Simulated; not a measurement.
Run report: NiSb, single-point calculation

- system: NiSb (F-43m, 2 atoms in the cell)
- method: DFT, PBE, plane waves, PAW, no spin polarisation

The structure was made by swapping elements on the sites of another compound; it need not be a known phase. Figures and captions count atoms from 1; the log counts them from 0 in places.

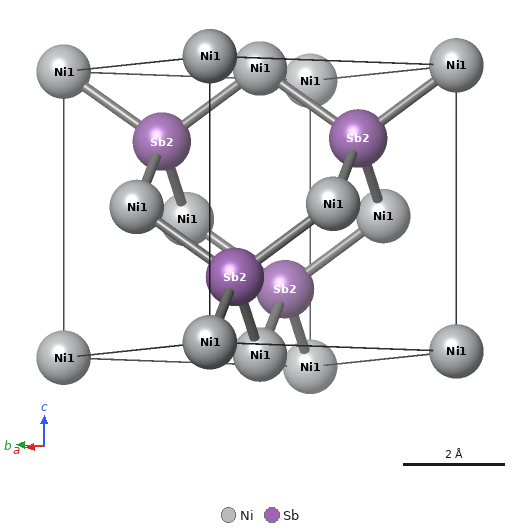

*The structure (ball-and-stick view of the cell 4 times as large as that of the calculation, set on its symmetry axes, seen at an oblique angle; atoms are numbered from 1 in the order of the input).*

## Input file
```yaml
crystal:
  lattice:
    - [0.0, 2.8558125487, 2.8558125487]
    - [2.8558125487, 0.0, 2.8558125487]
    - [2.8558125487, 2.8558125487, 0.0]
  atoms:
    - { symbol: Ni, position: [0.0, 0.0, 0.0] }
    - { symbol: Sb, position: [0.25, 0.25, 0.25] }
basis:
  ecutwfc: 420
kpoints:
  mp_grid: { grid: [16, 16, 16] }
hamiltonian:
  xc: pbe
scf:
  occupations: { method: fermi_dirac, width: 0.05 }
output:
  forces: true
  eigenvalues: true
  stress: true
```

Run as:
```bash
dft run input.yaml --threads 1 --pin off --max-ram 2560MiB --backend cpu --events-out ev --progress --plain --runs-dir out
```

## The program's output
```
Engine: dft, x86_64-unknown-linux-gnu
Pseudopotentials: kind: paw
Pseudopotential: Ni, paw, valence charge 18, recommended cutoff 420 eV (normal), Ni.paw
Pseudopotential: Sb, paw, valence charge 15, recommended cutoff 420 eV (normal), Sb.paw
Functional definition: PBE
  parameter kappa = 0.804
  parameter beta = 0.06672455060314922
  exchange = pbe_x(kappa = kappa, mu = beta*pi^2/3)
  correlation = pbe_c(beta = beta)
Crystal: 2 atoms, lattice volume = 46.582 Å³
Basis set: ecut = 420 eV, 941 PW (Γ), exchange–correlation on 54×54×54 points (8 copies of the dense FFT grid, shifted against one another)
Bands: 21, of which v1, the nominal top of the filled ones, is band 17 counted from 1 (16 counted from 0)
Symmetry: 24 space group operations
Space group: F-43m (ITA 216), of the structure as read, at distance tolerance 3.6e-5 Å
k-points: 145 of 4096 (time reversal used)
Non-local potential: Ni, projectors of the file, l = 0: 3, l = 1: 2, l = 2: 3, l = 3: 1
Non-local potential: Sb, projectors of the file, l = 0: 2, l = 1: 2, l = 2: 2, l = 3: 2
PAW form: soft (Blöchl's): semilocal exchange-correlation on the pseudo side does not see the compensation charge
PAW one-centre angular grid: Ni, 590 points (default); XC on 64 Gauss nodes
PAW one-centre angular grid: Sb, 590 points (default); XC on 64 Gauss nodes
Initial density: superposition of atomic densities (neutral atoms: chi_scale 0, normalization atom), corrected by the library's trained network
Initial wavefunctions: pseudopotential atomic-orbital guess
Functional: x = pbe(κ = 0.804, μ = 0.2195149727645171), c = pbe(β = 0.06672455060314922)
SCF iter   1: F=—  HF=-12323.833576 eV  |F-HF|=—  |Δ(HF+E_count)|=         —  Δρ=6.52e-3  dr2=1.57e-2  ethr=1.77e-3  ⟨swp⟩=5.6  Hψ=13874  notcnv=0
preconditioner: auto → LDOS  [metal: Δε(μ)=0.010 eV  Ē_g=8.003 eV  σ=0.050 eV  W_gap=0.05  n_scr=14 (ndim 8)  ℏωp=21.1 eV  f_vac=0.046  D(μ)=1.96/eV (n_scr^D=14)  β→1.0]
SCF iter   2: F=—  HF=-12323.832550 eV  |F-HF|=—  |Δ(HF+E_count)|=   1.03e-3  Δρ=4.08e-3  dr2=3.88e-3  ethr=4.76e-5  ⟨swp⟩=2.0  Hψ=5799  notcnv=0  defer=40
SCF iter   3: F=—  HF=-12323.832330 eV  |F-HF|=—  |Δ(HF+E_count)|=   2.20e-4  Δρ=2.30e-3  dr2=1.78e-3  ethr=1.18e-5  ⟨swp⟩=2.2  Hψ=4712  notcnv=0  defer=40
SCF iter   4: F=—  HF=-12323.832169 eV  |F-HF|=—  |Δ(HF+E_count)|=   1.61e-4  Δρ=5.72e-4  dr2=1.18e-4  ethr=5.40e-6  ⟨swp⟩=1.0  Hψ=3005  notcnv=0  defer=40
SCF iter   5: F=—  HF=-12323.832163 eV  |F-HF|=—  |Δ(HF+E_count)|=   6.05e-6  Δρ=5.67e-5  dr2=1.48e-6  ethr=3.59e-7  ⟨swp⟩=2.0  Hψ=3265  notcnv=0  defer=40
SCF iter   6: F=—  HF=-12323.832159 eV  |F-HF|=—  |Δ(HF+E_count)|=   3.94e-6  Δρ=1.44e-5  dr2=9.30e-8  ethr=3.03e-10  ⟨swp⟩=4.8  Hψ=14330  notcnv=0
SCF iter   7: F=-12323.832159 eV  HF=-12323.832159 eV  |F-HF|=8.16e-9  |Δ(HF+E_count)|=   3.93e-9  Δρ=5.90e-6  dr2=1.37e-8  ethr=2.82e-10  ⟨swp⟩=3.1  Hψ=11432  notcnv=0
SCF 1 converged in 7 iterations: F = -12323.832159 eV  dr2 = 1.37e-8
  greatest PAW one-centre occupation: 1.001 electrons in one spin orbital (limit 2), on the Ni atom at site 0 (counted from 0), in its partial waves of l = 1
```

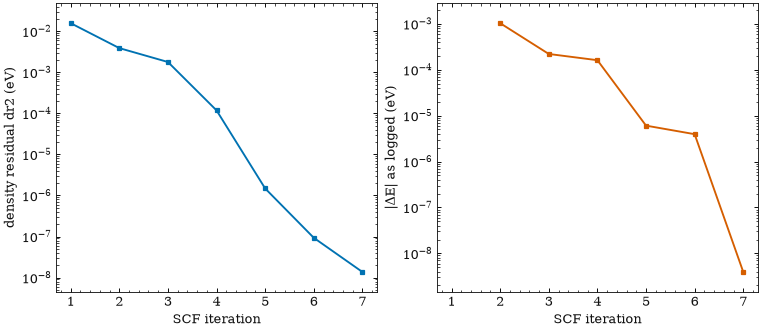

*Convergence of the self-consistent field: density residual dr2 and size of the energy change against the SCF iteration.*

The residual falls at every step.

```
SCF converged after 7 iterations
Free energy (F): -12323.832159 eV
Harris-Foulkes:  -12323.832159 eV  (|F-HF|=8.16e-9)
Internal energy: -12323.816702 eV  (E = F + TS)
E sigma→0 (E₀):  -12323.824431 eV
Entropy (-TS):   -0.015457 eV (-7.729 meV/atom)
Fermi energy:    9.655352 eV
--- Per-component energies (eV) ---
  E_band       = -598.971459
  E_kinetic    = 491.076609
  E_local      = -6474.531930  (includes V_loc(G=0)·N_el)
  E_nonlocal   = 1003.895447
  E_hartree    = 2807.855987
  E_xc         = -221.954819
  E_vxc        = -203.898527  (∫ρ·V_xc dr)
  E_paw        = -6211.348730  (= ΣΔE_a)
  E_vpaw       = -1031.236885  (= ΣTr[D̂ρ^β])
  E_aug_tail   = 0.000451  (compensation charges beyond the density's cutoff)
  E_ewald      = -3718.809717
  E_smearing   = -0.015457  (= −TS)
  E_closure    = 0.000000  (closes the sum)
  Σ components = -12323.832159   (vs F -12323.832159, Δ=0.00e0)
--- Forces (eV/Å), atoms counted from 1 ---
  atom   1  Ni    -0.00000000    -0.00000000     0.00000000
  atom   2  Sb    -0.00000000    -0.00000000     0.00000000
  max |Σ_I F_I| component: 2.87e-16 eV/Å
--- Stress (GPa, compression-positive) ---
        0.018213      -0.000000       0.000000
       -0.000000       0.018213      -0.000000
        0.000000      -0.000000       0.018213
  P = ⅓ Tr σ = 0.0182 GPa (0.182 kbar)
--- Band table (eV; the first three rows and the last of 145) ---
  k-point 0: bands = ["-93.3023", "-53.7206", "-53.7206", "-53.7206", "-18.9780", "-18.9780", "-18.9780", "-18.9486", "-18.9486", "-1.1658", "7.0321", "7.0321", "7.0321", "8.0825", "8.0825", "13.0921", "13.0921", "13.0921", "14.9898", "15.9625", "15.9625"]
  k-point 1: bands = ["-93.3023", "-53.7206", "-53.7206", "-53.7206", "-18.9780", "-18.9778", "-18.9778", "-18.9486", "-18.9486", "-1.1232", "6.9938", "7.0400", "7.0400", "8.0791", "8.0791", "12.5355", "12.9885", "12.9885", "15.2221", "16.0909", "16.0909"]
  k-point 2: bands = ["-93.3023", "-53.7206", "-53.7206", "-53.7206", "-18.9780", "-18.9772", "-18.9772", "-18.9484", "-18.9484", "-0.9972", "6.8771", "7.0617", "7.0617", "8.0709", "8.0709", "11.5214", "12.7320", "12.7320", "15.2143", "16.3960", "16.3960"]
  k-point 144: bands = ["-93.3023", "-53.7209", "-53.7207", "-53.7206", "-18.9764", "-18.9754", "-18.9671", "-18.9497", "-18.9445", "1.0323", "5.9980", "6.2776", "7.5771", "8.0398", "8.0553", "8.2175", "8.5712", "9.3165", "16.5685", "17.5087", "17.7567"]
```

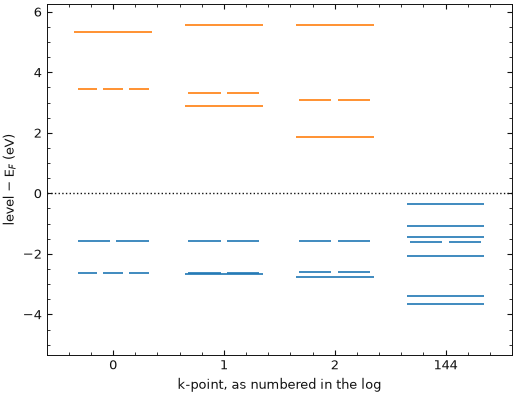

*Kohn–Sham levels near the Fermi level (dotted) at the few k-points that the log prints; levels within 0.02 eV of each other stand side by side.*

The system is metallic on the full mesh.

## Key numbers

| quantity | value |
| --- | --- |
| outcome | converged |
| space group (tolerance 0.01 Å) | F-43m (216) |
| electrons treated | 33 |
| free energy | −12323.8322 eV |
| Fermi energy | 9.655 eV |
| gap on the k-point mesh | none (metallic) |
| pressure | 0.02 GPa |
| largest force (length of the vector) | under 0.001 eV/Å |
| hardware | 1 thread of Intel Xeon @ 2.90GHz (Ice Lake), 192 GiB of memory available, shared host |
| wall time | 11 s |
| peak memory | 0.48 GiB |

## Remarks

Settings chosen away from the usual ones: scf.occupations.method set to fermi_dirac (from gaussian); scf.occupations.width set to 0.05 (from 0.1). The run has no spin polarisation, so a magnetic state may lie lower.
